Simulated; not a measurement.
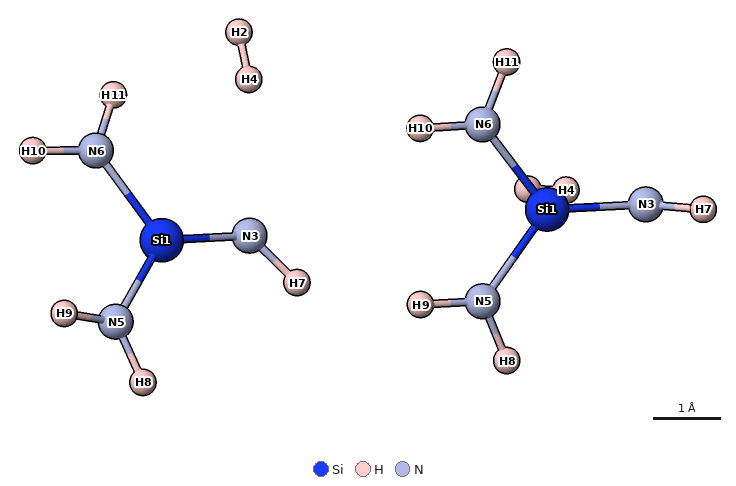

Two geometries of SiN$_{3}$H$_{7}$ (started from a transition state, displaced along its imaginary mode), drawn at one scale. One is the start of a relaxation, the other its converged end. Style: ball-and-stick. Shown at a tilt.

All numbers below come from RKS PBE0-D4/def2-TZVP. (force threshold 0.005 eV/Å; at most 200 steps)

Which one is relaxed?

Answer. The left one is the relaxed one. The atom that moves furthest after the best rigid fit is H2 (2.65 Å). Largest moves by element: H 2.65 Å, N 0.86 Å, Si 0.53 Å. Some distances before and after: Si1–H2 2.043 → 3.895 Å, Si1–H4 1.954 → 3.294 Å, H2–H4 0.583 → 0.752 Å, N3–H7 0.986 → 1.006 Å. Among the angles between lasting bonds that change: N3–Si1–N6 127.4° → 119.0°, Si1–N3–H7 132.8° → 125.8°, N3–Si1–N5 127.4° → 132.6°. Among other motions, groups turn about Si1–N3 by about 80°. After 52 accepted moves (55 points after the start) the energy has fallen by 32.1 kcal/mol. The largest force component goes from 8.7 to 0.0029 eV/Å. The line search rejected the trial steps at points 11, 17, 24 of the run, counted from 0.

Time and hardware: the PBE0-D4/def2-TZVP run behind this (11 atoms in its input) took 94 s (wall time) on 4 threads of Arm Neoverse V2. The command was `dft run in.yaml --threads 4 --pin off --events-out ev --progress --plain --max-ram 9574MiB`. The host was shared, so the time is rough. The program was a development build.
